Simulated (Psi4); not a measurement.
# HfH4O4 (SMILES O[Hf](O)(O)O), step by step

Wanted: a series of 15 runs (CAM-B3LYP/def2-SVP, UCAM-B3LYP/def2-SVP) of H4HfO4 and its partners. 

Program for the calculation: Psi4 1.11.

## 1. The system as given

HfH4O4: 9 atoms, total charge 0, spin state singlet. As SMILES, `O[Hf](O)(O)O`. The shape is that of a PBE0-D4/def2-TZVP optimisation. This is one conformer, not always the lowest.

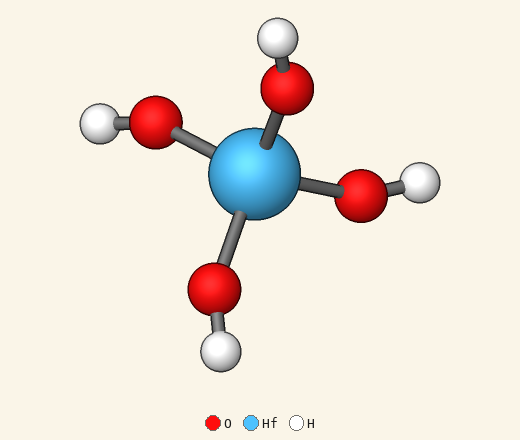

The structure, seen from a chosen angle (oxygen red, hafnium blue, hydrogen white).

## 2. A single-point energy at CAM-B3LYP/def2-SVP (density fitting, core potential) (run 1)

The input, job.dat:

```
memory 1.6 GB

molecule {
  0 1
  O     -0.87962972     0.17617917     3.54448370
  Hf    -0.00005669    -0.00005669    -0.00007559
  O      3.55699369     0.73064371    -0.42690803
  O     -0.70545366    -3.36017871    -1.25734817
  O     -1.97215598     2.45314797    -1.86056765
  H     -1.22832198    -0.48278723     5.17941805
  H      4.98358574     1.75485637    -0.80730990
  H     -0.40360771    -4.84155392    -2.22857292
  H     -3.35135369     3.56976824    -2.14310060
  units bohr
  symmetry c1
}

set {
  reference rks
}

energy_value, wavefunction = energy("cam-b3lyp/def2-SVP", return_wfn=True)
```

Launch:

```console
$ psi4 -i job.dat -o job.out -n 1
```

job.out, shortened:

```text
[...]
    !!!  WARNING: ECP capability is in beta. Please check occupations closely.  !!!
[...]
  Running in c1 symmetry.
[...]
  Nuclear repulsion =  209.799067305455594
[...]
  Multiplicity = 1
[...]
  Nalpha       = 24
  Nbeta        = 24
[...]
    Number of basis functions: 108
[...]
   @DF-RKS iter   1:  -350.52170287973962   -8.75697e-01   1.24463e-02 DIIS/ADIIS
[...]
   @DF-RKS iter   8:  -351.21160844404847   -4.71820e-08   3.74265e-07 DIIS
[...]
    Orbital Energies [Eh]
    ---------------------
    Doubly Occupied:
       1A    -19.178490     2A    -19.178370     3A    -19.178368
       4A    -19.178365     5A     -2.545630     6A     -1.391472
       7A     -1.391469     8A     -1.391311     9A     -1.015832
      10A     -0.999146    11A     -0.998800    12A     -0.998796
      13A     -0.561092    14A     -0.542241    15A     -0.542237
      16A     -0.542078    17A     -0.409519    18A     -0.407995
      19A     -0.382770    20A     -0.382765    21A     -0.382018
      22A     -0.362176    23A     -0.357635    24A     -0.357632
[...]
  @DF-RKS Final Energy:  -351.21160844404847
   => Energetics <=
    Nuclear Repulsion Energy =            209.7990673054555941
    One-Electron Energy =                -915.9511330956255506
    Two-Electron Energy =                 385.3997927124227658
    DFT Exchange-Correlation Energy =     -30.4593353663013424
    Empirical Dispersion Energy =           0.0000000000000000
    VV10 Nonlocal Energy =                  0.0000000000000000
    Total Energy =                       -351.2116084440484656
[...]
 Multipole Moments:
 ------------------------------------------------------------------------------------
     Multipole            Electronic (a.u.)      Nuclear  (a.u.)        Total (a.u.)
 ------------------------------------------------------------------------------------
 L = 1.  Multiply by 2.5417464519 to convert [e a0] to [Debye]
 Dipole X            :         -0.0001176            0.0003332            0.0002155
 Dipole Y            :         -0.0003383            0.0005034            0.0001650
 Dipole Z            :         -0.0000645            0.0004079            0.0003434
 Magnitude           :                                                    0.0004377
[...]
```

Run time: 6.3 s. Hardware: 1 thread of Intel Xeon 6975P-C (Granite Rapids), shared host; peak memory 0.8 GiB.

## 3. The distorted shape: the energy at CAM-B3LYP/def2-SVP (density fitting, core potential) (run 2)

The input, h4hfo4.in:

```
memory 1.6 GB

molecule molecule1 {
  O
  Hf 1 1.934836
  O 2 1.934844 1 109.72882
  O 2 1.934846 1 109.34389 3 119.92069
  O 2 1.934852 1 109.34144 4 120.15769
  H 1 0.950876 2 155.65261 3 -99.00518
  H 3 0.8083 2 155.64121 1 -99.07282
  H 4 0.95088 2 155.65326 1 -141.01142
  H 5 0.950879 2 155.63379 1 -20.81999
  symmetry c1
}


energy_value = energy('cam-b3lyp/def2-SVP')
```

Launch:

```console
$ psi4 -i h4hfo4.in -o h4hfo4.out -n 1
```

h4hfo4.out, shortened:

```text
[...]
    !!!  WARNING: ECP capability is in beta. Please check occupations closely.  !!!
[...]
  Running in c1 symmetry.
[...]
  Nuclear repulsion =  210.807615982832147
[...]
  Multiplicity = 1
[...]
  Nalpha       = 24
  Nbeta        = 24
[...]
    Number of basis functions: 108
[...]
   @DF-RKS iter   1:  -350.48535974245902   -7.35844e-01   1.24917e-02 DIIS/ADIIS
[...]
   @DF-RKS iter   9:  -351.17904546955140   -1.01285e-08   4.46904e-07 DIIS
[...]
    Orbital Energies [Eh]
    ---------------------
    Doubly Occupied:
       1A    -19.179989     2A    -19.179911     3A    -19.179828
       4A    -19.167237     5A     -2.547480     6A     -1.393412
       7A     -1.393271     8A     -1.393125     9A     -1.048490
      10A     -1.011819    11A     -1.000505    12A     -1.000228
      13A     -0.576093    14A     -0.553406    15A     -0.543741
      16A     -0.543648    17A     -0.412199    18A     -0.410515
      19A     -0.386542    20A     -0.385040    21A     -0.384095
      22A     -0.364918    23A     -0.361168    24A     -0.359391
[...]
  @DF-RKS Final Energy:  -351.17904546955140
   => Energetics <=
    Nuclear Repulsion Energy =            210.8076159828321465
    One-Electron Energy =                -917.6622399649266981
    Two-Electron Energy =                 386.1964564547758982
    DFT Exchange-Correlation Energy =     -30.5208779422326977
    Empirical Dispersion Energy =           0.0000000000000000
    VV10 Nonlocal Energy =                  0.0000000000000000
    Total Energy =                       -351.1790454695513972
[...]
 Multipole Moments:
 ------------------------------------------------------------------------------------
     Multipole            Electronic (a.u.)      Nuclear  (a.u.)        Total (a.u.)
 ------------------------------------------------------------------------------------
 L = 1.  Multiply by 2.5417464519 to convert [e a0] to [Debye]
 Dipole X            :         -0.0568587            0.0879522            0.0310935
 Dipole Y            :         -0.0869562            0.1806946            0.0937384
 Dipole Z            :          0.0409663           -0.0803050           -0.0393387
 Magnitude           :                                                    0.1063072
[...]
```

Run time: 6.6 s. Hardware: 1 thread of Intel Xeon 6975P-C (Granite Rapids), shared host; peak memory 0.81 GiB.

Runs 3 to 7 aren't shown in full; the table further down has their settings and results.

## 4. The distorted shape: a single-point energy at CAM-B3LYP/def2-SVP (density fitting, core potential) (run 8)

The input, input.in:

```
memory 1.6 GB

molecule geom {
  0 1
  O
  Hf 1 1.934836
  O 2 1.934844 1 109.72882
  O 2 1.934846 1 109.34389 3 119.92069
  O 2 1.934852 1 109.34144 4 120.15769
  H 1 0.950876 2 155.65261 3 -99.00518
  H 3 1.7116 2 155.64123 1 -99.07289
  H 4 0.95088 2 155.65326 1 -141.01142
  H 5 0.950879 2 155.63379 1 -20.81999
  units angstrom
  symmetry c1
}

set basis def2-SVP

e_tot = energy("cam-b3lyp")
```

Launch:

```console
$ psi4 input.in input.out -n 1
```

input.out, shortened:

```text
[...]
    !!!  WARNING: ECP capability is in beta. Please check occupations closely.  !!!
[...]
  Running in c1 symmetry.
[...]
  Nuclear repulsion =  206.852296415748981
[...]
  Multiplicity = 1
[...]
  Nalpha       = 24
  Nbeta        = 24
[...]
    Number of basis functions: 108
[...]
   @DF-RKS iter   1:  -350.23752139100441   -9.12496e-01   1.29985e-02 ADIIS/DIIS
[...]
   @DF-RKS iter  10:  -351.05518146837466   -9.22692e-08   8.85238e-07 DIIS
[...]
    Orbital Energies [Eh]
    ---------------------
    Doubly Occupied:
       1A    -19.202010     2A    -19.176134     3A    -19.174899
       4A    -19.174827     5A     -2.542052     6A     -1.389134
       7A     -1.387558     8A     -1.387465     9A     -1.009351
      10A     -0.996075    11A     -0.995509    12A     -0.926059
      13A     -0.553175    14A     -0.539220    15A     -0.538601
      16A     -0.439517    17A     -0.404533    18A     -0.402169
      19A     -0.376806    20A     -0.376244    21A     -0.373514
      22A     -0.356327    23A     -0.350636    24A     -0.346855
[...]
  @DF-RKS Final Energy:  -351.05518146837466
   => Energetics <=
    Nuclear Repulsion Energy =            206.8522964157489810
    One-Electron Energy =                -910.3552213098969332
    Two-Electron Energy =                 382.7604908698122017
    DFT Exchange-Correlation Energy =     -30.3127474440388340
    Empirical Dispersion Energy =           0.0000000000000000
    VV10 Nonlocal Energy =                  0.0000000000000000
    Total Energy =                       -351.0551814683746557
[...]
 Multipole Moments:
 ------------------------------------------------------------------------------------
     Multipole            Electronic (a.u.)      Nuclear  (a.u.)        Total (a.u.)
 ------------------------------------------------------------------------------------
 L = 1.  Multiply by 2.5417464519 to convert [e a0] to [Debye]
 Dipole X            :          0.3387281           -0.4716465           -0.1329185
 Dipole Y            :          0.6860997           -0.9673218           -0.2812221
 Dipole Z            :         -0.3006997            0.4263308            0.1256311
 Magnitude           :                                                    0.3354644
[...]
```

It took 7.5 s on 1 thread of Intel Xeon 6975P-C (Granite Rapids), shared host; peak memory 0.8 GiB.

Runs 9 to 14 aren't shown in full; the table further down has their settings and results.

(Part 1 of 2 ends here.)
